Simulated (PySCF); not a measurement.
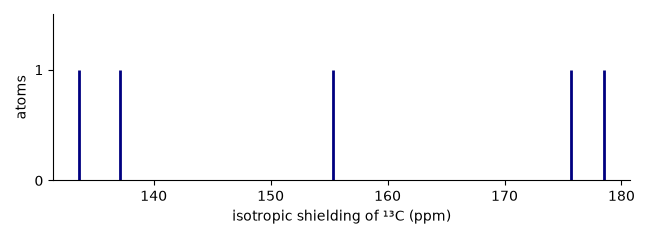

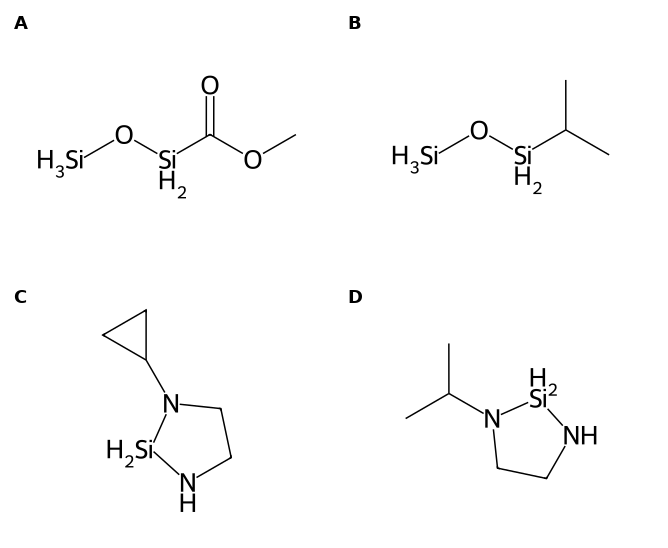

The sticks are computed shieldings of one of the molecules, for one fixed geometry (PBE0-D3(BJ)/def2-SVP) with near-equal lines merged to their mean. Low shielding means a high chemical shift. Method: GIAO PBE0/pcSseg-1 NMR shielding, non-relativistic, IEF-PCM cyclohexane (PySCF 2.14.0).

> Which molecule gives this pattern?

C, `C1CN(C2CC2)[SiH2]N1`. Its 5 C atoms give lines at 133.6, 137.1, 155.3, 175.7, 178.5 ppm.

Cost: 4 timed runs behind this (PBE0/pcSseg-1 NMR shielding; inputs of 15 to 22 atoms) took 47 to 94 s of wall time each, on one thread of AMD EPYC or Intel Xeon at 2.5 GHz. The hosts were shared with other jobs.
